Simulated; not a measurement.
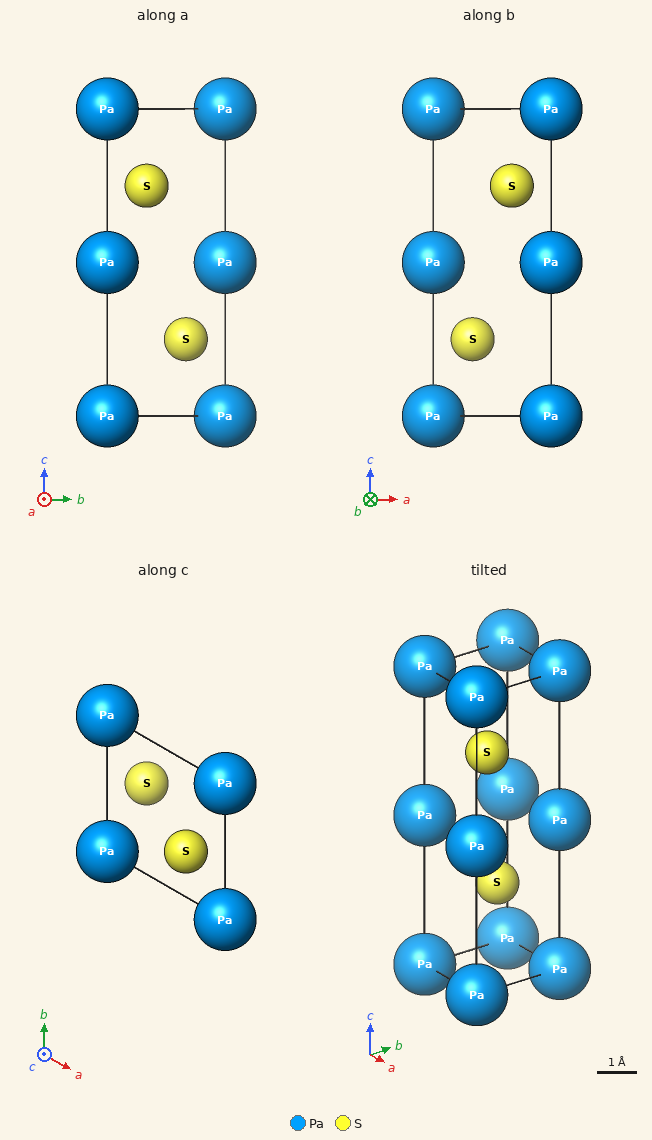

This spheres-only model is shown along the a axis, along the b axis, along the c axis and slightly off an axis. The frame is the conventional unit cell; atoms at its boundary are shown with their periodic copies.

Lattice parameters: a = 3.492 Å, b = 3.492 Å, c = 7.878 Å, α = 90.00°, β = 90.00°, γ = 120.00°. Put a along x and b in the xy plane.

Question: Record the structure as a POSCAR file.

Answer:
```
Pa S
1.0
     3.492    0.000    0.000
    -1.746    3.024    0.000
     0.000    0.000    7.878
Pa S
2 2
Direct
  0.0000 0.0000 0.0000
  0.0000 0.0000 0.5000
  0.3333 0.6667 0.2500
  0.6667 0.3333 0.7500
```

The cell started as a structure type filled with these elements by a generator (whether the compound takes this form wasn't checked). It was relaxed at fixed volume with the program, DFT PBE, scalar-relativistic, plane waves, PAW.

Cost: the PBE fixed-volume relaxation behind this (4 atoms in its input) took 44 s of wall time on 2 threads of Arm Neoverse V1, with a peak memory of 0.56 GiB. The host was shared, so the time is rough. The program was a development build.
